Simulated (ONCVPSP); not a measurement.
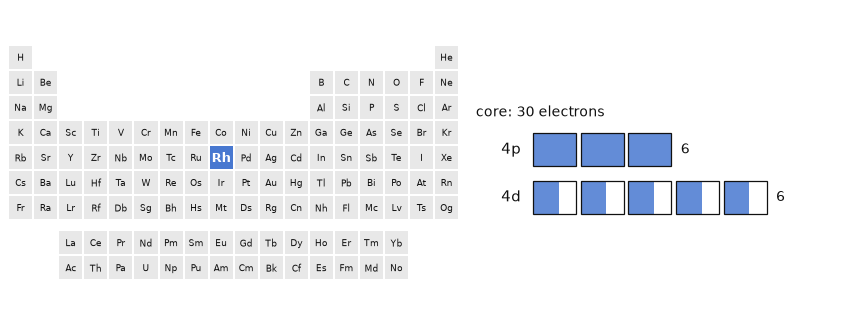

Figure 1. Left, the place of rhodium in the periodic table; right, the valence shells of the reference configuration: a box for each of the 2l + 1 orbitals, shaded by the share of the shell that is filled, with the electron count at the right.

## Run report: Rh, pseudopotential generation

Rhodium (Rh, Z = 45), core [Ar] 3d10 4s2, reference valence 4p6 4d6 (an ion of charge +3), valence charge 15. Level asked for: ONCV potential, LDA (Perdew-Wang 92), scalar-relativistic, made with ONCVPSP 4.0.1.

**What the run reported**

```tsv
quantity	value
outcome	ended with an error
hardware	1 CPU thread, shared host
wall time	0.97 s
```

**What went wrong**

The generator stopped with the message “ERROR pspot: first pseudo wave function has node, program will stop”. In words: the optimised pseudo-wave of the first projector has a node, so the radial equation cannot be inverted for a potential. It was at work on the s channel when it stopped.

**Input file**
```
# ATOM AND REFERENCE CONFIGURATION
# atsym  z   nc   nv     iexc    psfile
  Rh 45.00    7    2  -001012      upf
#
#   n    l    f
    1    0    2.00
    2    0    2.00
    2    1    6.00
    3    0    2.00
    3    1    6.00
    3    2   10.00
    4    0    2.00
    4    1    6.00
    4    2    6.00
#
# PSEUDOPOTENTIAL AND OPTIMIZATION
# lmax
    2
#
#   l,   rc,      ep,       ncon, nbas, qcut
    0    1.30    0.22    4    8    6.40
    1    1.50    0.00    4    7   11.40
    2    1.45    0.00    3    7    5.90
#
# LOCAL POTENTIAL
# lloc, lpopt,  rc(5),   dvloc0
    4    5    0.90    2.00
#
# VANDERBILT-KLEINMAN-BYLANDER PROJECTORs
# l, nproj, debl
    0    2    0.90
    1    2    3.00
    2    1    2.40
#
# MODEL CORE CHARGE
# icmod, fcfact, rcfact
    0    0.00    0.00
#
# LOG DERIVATIVE ANALYSIS
# epsh1, epsh2, depsh
   -5.00    5.00    0.04
#
# OUTPUT GRID
# rlmax, drl
    6.00    0.01
#
# TEST CONFIGURATIONS
# ncnf
    4
# nvcnf
#   n    l    f
    3
    4    1    6.00
    4    2    8.00
    5    0    1.00
#
    2
    4    1    6.00
    4    2    8.00
#
    2
    4    1    6.00
    4    2    7.00
#
    3
    4    1    6.00
    4    2    8.00
    5    0    0.50
#
```

Launched with:
```bash
oncvpsp.x < Rh.dat > Rh.out
```

**Log (extracts)**
```
ONCVPSP  (Optimized Norm-Conservinng Vanderbilt PSeudopotential)
scalar-relativistic version 4.0.1

#   n    l    f        energy (Ha)
    1    0    2.00    -8.4692496E+02
    2    0    2.00    -1.2398147E+02
    2    1    6.00    -1.1132984E+02
    3    0    2.00    -2.3248653E+01
    3    1    6.00    -1.9089593E+01
    3    2   10.00    -1.2418782E+01
    4    0    2.00    -4.3577184E+00
    4    1    6.00    -3.1670608E+00
    4    2    6.00    -1.4601382E+00

Reference configufation results
  iterations    21
  all-electron total energy (Ha)   -4.77728596D+03

Begin loop to  construct optimized pseudo wave functions
and semi-local pseudopoentials for all angular momenta

   Wellstate for l =  0  n =  7
     eigenvalue =   0.2200
     asymptotic potential =   0.7200
     half-point radius =  5.3324

   Wellstate for l =  0  n =  7
     eigenvalue =   1.1200
     asymptotic potential =   1.6200
     half-point radius =  3.4109

Calculating optimized projector #   1

 for l=   0

    Fraction of norm inside rc  0.017944
    Optimizing pswf for qcut=   6.41 a_B^-1,  ecut=  20.51 Ha
    Residual kinetic energy error=  9.27D-02 Ha
 ERROR pspot:  first pseudo wave function has node,          program will stop
 ERROR pspot: try changing psp parameters for this l
```

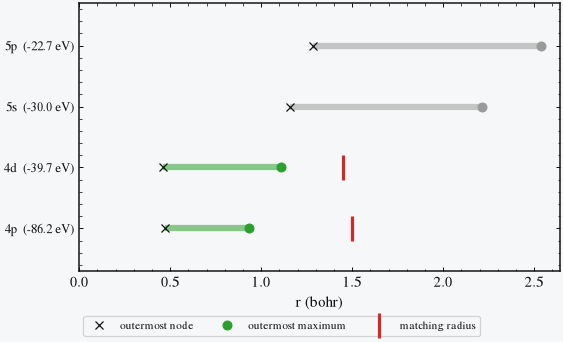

Figure 2. Outer shells of the all-electron reference atom: each bar runs from the outermost node (or the nucleus) to the outermost maximum of u(r); the tick is the radius chosen for the pseudo-wave. Shells without a tick have no pseudo-wave of their own. Levels, nodes and maxima are from ld1.x, scalar-relativistic.

- Radii against the shells: 4p: 1.50 bohr, outside the maximum; 4d: 1.45 bohr, outside the maximum.
